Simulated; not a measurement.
## Run report: CH₅FGe, molecular dynamics (part 1 of 3)

CH₅FGe, computed with RHF/def2-SVP.

It belongs to a series of runs on one base structure; here: dynamics from the highest image of the converged band. Figures and captions count atoms from 1; the log counts them from 0 in places.

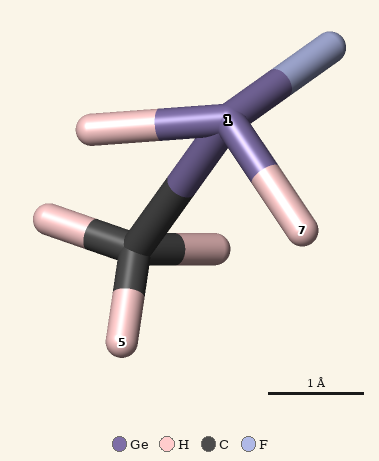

Fig. 1: The input geometry (stick view, seen at a tilt; atoms are numbered from 1 in the order of the input). Sticks mark near contacts. Bond lengths as drawn: C–Ge 2.26 Å, C–H 1.09 Å, F–Ge 1.74 Å and Ge–H 1.52 to 1.53 Å.

### The input
```yaml
crystal:
  periodic: [false, false, false]
  atoms:
    - { symbol: Ge, position_ang: [-0.267287, 0.091745, 0.418924] }
    - { symbol: H, position_ang: [0.776011, 0.308573, 1.517] }
    - { symbol: C, position_ang: [1.994198, 0.07812, 0.392118] }
    - { symbol: H, position_ang: [2.091345, -0.76176, -0.295147] }
    - { symbol: H, position_ang: [2.330604, 1.014131, -0.048218] }
    - { symbol: H, position_ang: [2.547347, -0.134563, 1.304914] }
    - { symbol: H, position_ang: [-0.30568, 0.878889, -0.879821] }
    - { symbol: F, position_ang: [-0.437636, -1.581235, -0.02917] }
basis:
  gaussian: { orbitals: def2-SVP }
hamiltonian:
  xc: hf
md:
  timestep: 0.5
  n_steps: 200
  ensemble: nve
  temperature: 300.0
  initial_velocities: maxwell_boltzmann
  seed: 3353
```

Launched with:
```bash
dft run input.yaml --threads 1 --pin off --max-ram 2048MiB --backend cpu --events-out ev --progress --plain --runs-dir out
```

### Output
```
Engine: dft, aarch64-unknown-linux-gnu
Functional definition: HF
  exchange = exact_x
  correlation = 0
920 factors; integrals over basis functions are off by at most 5.4e-4 eV
mean field evaluation 1: about -60273.4255 eV, gradient 3.3e1 eV
mean field evaluation 2: about -60273.4625 eV, gradient 3.3e1 eV
mean field evaluation 4: about -60276.1209 eV, gradient 2.6e0 eV
mean field evaluation 8: about -60276.1637 eV, gradient 9.8e-2 eV
mean field -60276.16382334 eV, -2215.1081638566 hartree, gradient 1.4e-5 eV, S^2 0.000000; 0 other end points of the search recorded, 0 dependent functions left out
the calculation of the forces begins
reference -60276.16382334 eV, -2215.1081638566 hartree; 26, 26 occupied and 59, 59 virtual orbitals, 920 factors
md step     0: t =     0.00 fs  T =   300.0 K  F+E_penalty+E_count = -60276.16382334 eV  E_kin = 0.232668 eV  conserved = -60275.93115535 eV  (36 SCF iters)
these checks for a lower state are left out or cut short: starts, cluster_reference, orbital_swaps, neighbouring_geometries, increment
920 factors; integrals over basis functions are off by at most 5.2e-4 eV
mean field evaluation 16: about -60276.1566 eV, gradient 2.2e-4 eV
mean field -60276.15660725 eV, -2215.1078986702 hartree, gradient 4.3e-5 eV, S^2 0.000000; 0 other end points of the search recorded, 0 dependent functions left out
the calculation of the forces begins
reference -60276.15660725 eV, -2215.1078986702 hartree; 26, 26 occupied and 59, 59 virtual orbitals, 920 factors
md step     1: t =     0.50 fs  T =   290.9 K  F+E_penalty+E_count = -60276.15660725 eV  E_kin = 0.225649 eV  conserved = -60275.93095859 eV  (35 SCF iters)
[... from here on the SCF iterations and repeated set-up lines of each step are left out, up to the last step ...]
md step     2: t =     1.00 fs  T =   267.0 K  F+E_penalty+E_count = -60276.13765480 eV  E_kin = 0.207090 eV  conserved = -60275.93056448 eV  (34 SCF iters)
md step     3: t =     1.50 fs  T =   235.8 K  F+E_penalty+E_count = -60276.11298607 eV  E_kin = 0.182884 eV  conserved = -60275.93010198 eV  (35 SCF iters)
md step     4: t =     2.00 fs  T =   206.5 K  F+E_penalty+E_count = -60276.08980943 eV  E_kin = 0.160126 eV  conserved = -60275.92968300 eV  (36 SCF iters)
md step     5: t =     2.50 fs  T =   187.4 K  F+E_penalty+E_count = -60276.07472757 eV  E_kin = 0.145342 eV  conserved = -60275.92938575 eV  (36 SCF iters)
md step     6: t =     3.00 fs  T =   184.6 K  F+E_penalty+E_count = -60276.07245034 eV  E_kin = 0.143197 eV  conserved = -60275.92925295 eV  (34 SCF iters)
md step     7: t =     3.50 fs  T =   200.9 K  F+E_penalty+E_count = -60276.08508574 eV  E_kin = 0.155794 eV  conserved = -60275.92929204 eV  (35 SCF iters)
md step     8: t =     4.00 fs  T =   235.4 K  F+E_penalty+E_count = -60276.11202861 eV  E_kin = 0.182556 eV  conserved = -60275.92947238 eV  (35 SCF iters)
md step     9: t =     4.50 fs  T =   284.7 K  F+E_penalty+E_count = -60276.15048790 eV  E_kin = 0.220767 eV  conserved = -60275.92972111 eV  (35 SCF iters)
md step    10: t =     5.00 fs  T =   344.0 K  F+E_penalty+E_count = -60276.19670096 eV  E_kin = 0.266777 eV  conserved = -60275.92992349 eV  (35 SCF iters)
md step    11: t =     5.50 fs  T =   409.9 K  F+E_penalty+E_count = -60276.24780423 eV  E_kin = 0.317867 eV  conserved = -60275.92993703 eV  (36 SCF iters)
md step    12: t =     6.00 fs  T =   482.8 K  F+E_penalty+E_count = -60276.30408716 eV  E_kin = 0.374450 eV  conserved = -60275.92963712 eV  (35 SCF iters)
md step    13: t =     6.50 fs  T =   569.8 K  F+E_penalty+E_count = -60276.37089283 eV  E_kin = 0.441892 eV  conserved = -60275.92900072 eV  (36 SCF iters)
md step    14: t =     7.00 fs  T =   684.3 K  F+E_penalty+E_count = -60276.45889868 eV  E_kin = 0.530693 eV  conserved = -60275.92820578 eV  (34 SCF iters)
md step    15: t =     7.50 fs  T =   842.9 K  F+E_penalty+E_count = -60276.58137446 eV  E_kin = 0.653693 eV  conserved = -60275.92768187 eV  (35 SCF iters)
md step    16: t =     8.00 fs  T =  1057.0 K  F+E_penalty+E_count = -60276.74782645 eV  E_kin = 0.819780 eV  conserved = -60275.92804692 eV  (34 SCF iters)
md step    17: t =     8.50 fs  T =  1321.8 K  F+E_penalty+E_count = -60276.95506353 eV  E_kin = 1.025097 eV  conserved = -60275.92996659 eV  (34 SCF iters)
md step    18: t =     9.00 fs  T =  1604.0 K  F+E_penalty+E_count = -60277.17795578 eV  E_kin = 1.243974 eV  conserved = -60275.93398200 eV  (34 SCF iters)
md step    19: t =     9.50 fs  T =  1834.5 K  F+E_penalty+E_count = -60277.36288634 eV  E_kin = 1.422757 eV  conserved = -60275.94012981 eV  (34 SCF iters)
md step    20: t =    10.00 fs  T =  1913.3 K  F+E_penalty+E_count = -60277.43064820 eV  E_kin = 1.483916 eV  conserved = -60275.94673223 eV  (34 SCF iters)
md step    21: t =    10.50 fs  T =  1752.1 K  F+E_penalty+E_count = -60277.30721951 eV  E_kin = 1.358882 eV  conserved = -60275.94833767 eV  (34 SCF iters)
md step    22: t =    11.00 fs  T =  1378.1 K  F+E_penalty+E_count = -60277.00631643 eV  E_kin = 1.068782 eV  conserved = -60275.93753394 eV  (34 SCF iters)
md step    23: t =    11.50 fs  T =  1032.5 K  F+E_penalty+E_count = -60276.71971886 eV  E_kin = 0.800777 eV  conserved = -60275.91894218 eV  (33 SCF iters)
md step    24: t =    12.00 fs  T =  1042.0 K  F+E_penalty+E_count = -60276.72352519 eV  E_kin = 0.808124 eV  conserved = -60275.91540108 eV  (35 SCF iters)
md step    25: t =    12.50 fs  T =  1464.6 K  F+E_penalty+E_count = -60277.06793456 eV  E_kin = 1.135889 eV  conserved = -60275.93204520 eV  (34 SCF iters)
md step    26: t =    13.00 fs  T =  2018.4 K  F+E_penalty+E_count = -60277.51180800 eV  E_kin = 1.565390 eV  conserved = -60275.94641764 eV  (36 SCF iters)
md step    27: t =    13.50 fs  T =  2411.6 K  F+E_penalty+E_count = -60277.81830251 eV  E_kin = 1.870345 eV  conserved = -60275.94795733 eV  (36 SCF iters)
md step    28: t =    14.00 fs  T =  2557.2 K  F+E_penalty+E_count = -60277.92598607 eV  E_kin = 1.983255 eV  conserved = -60275.94273133 eV  (36 SCF iters)
md step    29: t =    14.50 fs  T =  2512.2 K  F+E_penalty+E_count = -60277.88555740 eV  E_kin = 1.948373 eV  conserved = -60275.93718450 eV  (36 SCF iters)
md step    30: t =    15.00 fs  T =  2364.0 K  F+E_penalty+E_count = -60277.76686526 eV  E_kin = 1.833402 eV  conserved = -60275.93346292 eV  (35 SCF iters)
md step    31: t =    15.50 fs  T =  2178.2 K  F+E_penalty+E_count = -60277.62074776 eV  E_kin = 1.689349 eV  conserved = -60275.93139884 eV  (37 SCF iters)
md step    32: t =    16.00 fs  T =  1994.1 K  F+E_penalty+E_count = -60277.47681721 eV  E_kin = 1.546521 eV  conserved = -60275.93029620 eV  (36 SCF iters)
md step    33: t =    16.50 fs  T =  1833.5 K  F+E_penalty+E_count = -60277.35159052 eV  E_kin = 1.421986 eV  conserved = -60275.92960434 eV  (36 SCF iters)
md step    34: t =    17.00 fs  T =  1710.7 K  F+E_penalty+E_count = -60277.25579454 eV  E_kin = 1.326744 eV  conserved = -60275.92905068 eV  (36 SCF iters)
md step    35: t =    17.50 fs  T =  1636.9 K  F+E_penalty+E_count = -60277.19808168 eV  E_kin = 1.269491 eV  conserved = -60275.92859064 eV  (37 SCF iters)
md step    36: t =    18.00 fs  T =  1621.1 K  F+E_penalty+E_count = -60277.18558270 eV  E_kin = 1.257292 eV  conserved = -60275.92829118 eV  (36 SCF iters)
md step    37: t =    18.50 fs  T =  1669.3 K  F+E_penalty+E_count = -60277.22288040 eV  E_kin = 1.294658 eV  conserved = -60275.92822271 eV  (37 SCF iters)
md step    38: t =    19.00 fs  T =  1782.7 K  F+E_penalty+E_count = -60277.31098282 eV  E_kin = 1.382573 eV  conserved = -60275.92840932 eV  (36 SCF iters)
md step    39: t =    19.50 fs  T =  1957.4 K  F+E_penalty+E_count = -60277.44696692 eV  E_kin = 1.518091 eV  conserved = -60275.92887564 eV  (36 SCF iters)
md step    40: t =    20.00 fs  T =  2184.1 K  F+E_penalty+E_count = -60277.62366324 eV  E_kin = 1.693914 eV  conserved = -60275.92974965 eV  (35 SCF iters)
md step    41: t =    20.50 fs  T =  2445.4 K  F+E_penalty+E_count = -60277.82794073 eV  E_kin = 1.896572 eV  conserved = -60275.93136878 eV  (36 SCF iters)
md step    42: t =    21.00 fs  T =  2710.2 K  F+E_penalty+E_count = -60278.03620584 eV  E_kin = 2.101905 eV  conserved = -60275.93430038 eV  (34 SCF iters)
md step    43: t =    21.50 fs  T =  2924.7 K  F+E_penalty+E_count = -60278.20731246 eV  E_kin = 2.268282 eV  conserved = -60275.93903068 eV  (34 SCF iters)
md step    44: t =    22.00 fs  T =  3009.1 K  F+E_penalty+E_count = -60278.27850557 eV  E_kin = 2.333736 eV  conserved = -60275.94476937 eV  (34 SCF iters)
md step    45: t =    22.50 fs  T =  2882.3 K  F+E_penalty+E_count = -60278.18258705 eV  E_kin = 2.235381 eV  conserved = -60275.94720621 eV  (35 SCF iters)
md step    46: t =    23.00 fs  T =  2546.9 K  F+E_penalty+E_count = -60277.91426136 eV  E_kin = 1.975310 eV  conserved = -60275.93895101 eV  (35 SCF iters)
md step    47: t =    23.50 fs  T =  2194.4 K  F+E_penalty+E_count = -60277.62332218 eV  E_kin = 1.701894 eV  conserved = -60275.92142866 eV  (34 SCF iters)
md step    48: t =    24.00 fs  T =  2129.9 K  F+E_penalty+E_count = -60277.56705053 eV  E_kin = 1.651834 eV  conserved = -60275.91521655 eV  (35 SCF iters)
md step    49: t =    24.50 fs  T =  2449.8 K  F+E_penalty+E_count = -60277.83001486 eV  E_kin = 1.899931 eV  conserved = -60275.93008367 eV  (35 SCF iters)
md step    50: t =    25.00 fs  T =  2909.5 K  F+E_penalty+E_count = -60278.20238431 eV  E_kin = 2.256456 eV  conserved = -60275.94592836 eV  (37 SCF iters)
md step    51: t =    25.50 fs  T =  3208.7 K  F+E_penalty+E_count = -60278.43776143 eV  E_kin = 2.488573 eV  conserved = -60275.94918824 eV  (36 SCF iters)
md step    52: t =    26.00 fs  T =  3239.0 K  F+E_penalty+E_count = -60278.45628035 eV  E_kin = 2.512007 eV  conserved = -60275.94427368 eV  (35 SCF iters)
md step    53: t =    26.50 fs  T =  3054.4 K  F+E_penalty+E_count = -60278.30676740 eV  E_kin = 2.368843 eV  conserved = -60275.93792484 eV  (37 SCF iters)
md step    54: t =    27.00 fs  T =  2759.0 K  F+E_penalty+E_count = -60278.07273200 eV  E_kin = 2.139791 eV  conserved = -60275.93294108 eV  (36 SCF iters)
md step    55: t =    27.50 fs  T =  2444.2 K  F+E_penalty+E_count = -60277.82531246 eV  E_kin = 1.895596 eV  conserved = -60275.92971688 eV  (37 SCF iters)
md step    56: t =    28.00 fs  T =  2172.1 K  F+E_penalty+E_count = -60277.61255967 eV  E_kin = 1.684583 eV  conserved = -60275.92797694 eV  (37 SCF iters)
md step    57: t =    28.50 fs  T =  1977.7 K  F+E_penalty+E_count = -60277.46119256 eV  E_kin = 1.533850 eV  conserved = -60275.92734211 eV  (35 SCF iters)
md step    58: t =    29.00 fs  T =  1874.7 K  F+E_penalty+E_count = -60277.38134406 eV  E_kin = 1.453943 eV  conserved = -60275.92740082 eV  (37 SCF iters)
md step    59: t =    29.50 fs  T =  1862.7 K  F+E_penalty+E_count = -60277.37239203 eV  E_kin = 1.444632 eV  conserved = -60275.92776037 eV  (37 SCF iters)
md step    60: t =    30.00 fs  T =  1934.9 K  F+E_penalty+E_count = -60277.42876766 eV  E_kin = 1.500615 eV  conserved = -60275.92815263 eV  (36 SCF iters)
md step    61: t =    30.50 fs  T =  2083.0 K  F+E_penalty+E_count = -60277.54402949 eV  E_kin = 1.615506 eV  conserved = -60275.92852386 eV  (36 SCF iters)
md step    62: t =    31.00 fs  T =  2298.7 K  F+E_penalty+E_count = -60277.71183017 eV  E_kin = 1.782774 eV  conserved = -60275.92905611 eV  (36 SCF iters)
md step    63: t =    31.50 fs  T =  2570.0 K  F+E_penalty+E_count = -60277.92337073 eV  E_kin = 1.993209 eV  conserved = -60275.93016130 eV  (36 SCF iters)
md step    64: t =    32.00 fs  T =  2874.1 K  F+E_penalty+E_count = -60278.16152798 eV  E_kin = 2.229059 eV  conserved = -60275.93246912 eV  (34 SCF iters)
md step    65: t =    32.50 fs  T =  3166.1 K  F+E_penalty+E_count = -60278.39222800 eV  E_kin = 2.455514 eV  conserved = -60275.93671370 eV  (34 SCF iters)
md step    66: t =    33.00 fs  T =  3368.6 K  F+E_penalty+E_count = -60278.55568838 eV  E_kin = 2.612562 eV  conserved = -60275.94312614 eV  (35 SCF iters)
md step    67: t =    33.50 fs  T =  3376.4 K  F+E_penalty+E_count = -60278.56813847 eV  E_kin = 2.618565 eV  conserved = -60275.94957323 eV  (34 SCF iters)
md step    68: t =    34.00 fs  T =  3110.4 K  F+E_penalty+E_count = -60278.36131853 eV  E_kin = 2.412273 eV  conserved = -60275.94904541 eV  (34 SCF iters)
md step    69: t =    34.50 fs  T =  2645.6 K  F+E_penalty+E_count = -60277.98578906 eV  E_kin = 2.051854 eV  conserved = -60275.93393496 eV  (34 SCF iters)
md step    70: t =    35.00 fs  T =  2294.1 K  F+E_penalty+E_count = -60277.69415023 eV  E_kin = 1.779221 eV  conserved = -60275.91492953 eV  (36 SCF iters)
md step    71: t =    35.50 fs  T =  2376.7 K  F+E_penalty+E_count = -60277.76169758 eV  E_kin = 1.843288 eV  conserved = -60275.91840958 eV  (36 SCF iters)
md step    72: t =    36.00 fs  T =  2836.6 K  F+E_penalty+E_count = -60278.13924772 eV  E_kin = 2.199916 eV  conserved = -60275.93933146 eV  (35 SCF iters)
md step    73: t =    36.50 fs  T =  3308.9 K  F+E_penalty+E_count = -60278.51733970 eV  E_kin = 2.566272 eV  conserved = -60275.95106773 eV  (35 SCF iters)
md step    74: t =    37.00 fs  T =  3530.1 K  F+E_penalty+E_count = -60278.68652266 eV  E_kin = 2.737782 eV  conserved = -60275.94874109 eV  (35 SCF iters)
md step    75: t =    37.50 fs  T =  3480.7 K  F+E_penalty+E_count = -60278.64083525 eV  E_kin = 2.699518 eV  conserved = -60275.94131677 eV  (34 SCF iters)
md step    76: t =    38.00 fs  T =  3265.5 K  F+E_penalty+E_count = -60278.46755385 eV  E_kin = 2.532593 eV  conserved = -60275.93496054 eV  (37 SCF iters)
md step    77: t =    38.50 fs  T =  2993.0 K  F+E_penalty+E_count = -60278.25244874 eV  E_kin = 2.321229 eV  conserved = -60275.93121972 eV  (38 SCF iters)
md step    78: t =    39.00 fs  T =  2732.8 K  F+E_penalty+E_count = -60278.04902777 eV  E_kin = 2.119432 eV  conserved = -60275.92959540 eV  (38 SCF iters)
md step    79: t =    39.50 fs  T =  2517.3 K  F+E_penalty+E_count = -60277.88142916 eV  E_kin = 1.952286 eV  conserved = -60275.92914292 eV  (38 SCF iters)
md step    80: t =    40.00 fs  T =  2356.5 K  F+E_penalty+E_count = -60277.75665989 eV  E_kin = 1.827580 eV  conserved = -60275.92908028 eV  (38 SCF iters)
md step    81: t =    40.50 fs  T =  2252.3 K  F+E_penalty+E_count = -60277.67573539 eV  E_kin = 1.746773 eV  conserved = -60275.92896263 eV  (38 SCF iters)
md step    82: t =    41.00 fs  T =  2207.0 K  F+E_penalty+E_count = -60277.64033602 eV  E_kin = 1.711673 eV  conserved = -60275.92866351 eV  (39 SCF iters)
md step    83: t =    41.50 fs  T =  2226.2 K  F+E_penalty+E_count = -60277.65483807 eV  E_kin = 1.726561 eV  conserved = -60275.92827685 eV  (39 SCF iters)
md step    84: t =    42.00 fs  T =  2316.9 K  F+E_penalty+E_count = -60277.72495918 eV  E_kin = 1.796932 eV  conserved = -60275.92802724 eV  (38 SCF iters)
md step    85: t =    42.50 fs  T =  2483.5 K  F+E_penalty+E_count = -60277.85436193 eV  E_kin = 1.926136 eV  conserved = -60275.92822641 eV  (38 SCF iters)
md step    86: t =    43.00 fs  T =  2721.4 K  F+E_penalty+E_count = -60278.03992830 eV  E_kin = 2.110634 eV  conserved = -60275.92929401 eV  (38 SCF iters)
md step    87: t =    43.50 fs  T =  3009.2 K  F+E_penalty+E_count = -60278.26562690 eV  E_kin = 2.333838 eV  conserved = -60275.93178939 eV  (38 SCF iters)
md step    88: t =    44.00 fs  T =  3299.1 K  F+E_penalty+E_count = -60278.49493617 eV  E_kin = 2.558644 eV  conserved = -60275.93629266 eV  (38 SCF iters)
md step    89: t =    44.50 fs  T =  3509.4 K  F+E_penalty+E_count = -60278.66447346 eV  E_kin = 2.721767 eV  conserved = -60275.94270662 eV  (38 SCF iters)
md step    90: t =    45.00 fs  T =  3535.3 K  F+E_penalty+E_count = -60278.69028272 eV  E_kin = 2.741857 eV  conserved = -60275.94842613 eV  (38 SCF iters)
```

Time and hardware: the run behind this (8 atoms in its input) needed 4.4 min of wall time on one thread of Arm Neoverse V2, with a peak memory of 0.18 GiB. The host was shared with other jobs. The program was a development build.
